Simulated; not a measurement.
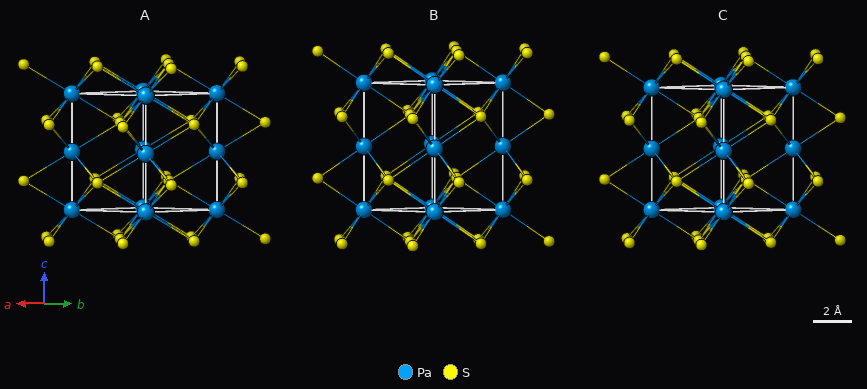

3 geometries from one relaxation of a crystal of PaS (built on the NiAs type) (coarse preliminary run), in shuffled order. The picture is a ball-and-stick view of the cell of the calculation, seen from a free direction.

Level of theory: DFT PBE, scalar-relativistic, plane waves, PAW. Settings: plane-wave cutoff 420 eV; k-point mesh 6 × 6 × 4; occupations gaussian; smearing width 0.05 eV; collinear spin; cell relaxed at fixed volume; force threshold 0.04 eV/Å; at most 40 steps.

### Order the frames from highest to lowest energy.

A, C, B. They are steps 0, 1, 3, at +34.3 meV per atom, +9.1 meV per atom relative to the last. The atoms keep their places relative to the cell (all moves are under 0.005 Å). The drawn cell changes at constant volume: a = b 4.428 → 4.241 Å (−4.2 %), c 6.171 → 6.728 Å (+9.0 %). Some distances before and after: Pa–Pa 3.086 → 3.364 Å, Pa–S 2.986 → 2.970 Å. Among the angles between lasting bonds that change: Pa–S–Pa 62.2° → 69.0°, Pa–S–Pa 95.7° → 91.1°, S–Pa–S 84.3° → 88.9°. The space group stays P6_3/mmc (No. 194). After 2 accepted moves (3 points after the start) the energy has fallen by 34.3 meV per atom. All forces vanish by symmetry, so only the cell relaxes. Pressure: −11.81 GPa at the start and −12.99 GPa at the end. At 1 point the geometry stayed and the basis and grid were re-selected for the new cell (energy shift of 0.1 meV per atom at most each time).

The PBE fixed-volume relaxation behind this (4 atoms in its input) took 23 s of wall time on 2 threads of Arm Neoverse V1, with a peak memory of 0.47 GiB. Command: `dft run input.yaml --threads 2 --pin off --max-ram 3072MiB --backend cpu --events-out ev --progress --plain --runs-dir out`. The host was shared, so the time is rough. The program was a development build.
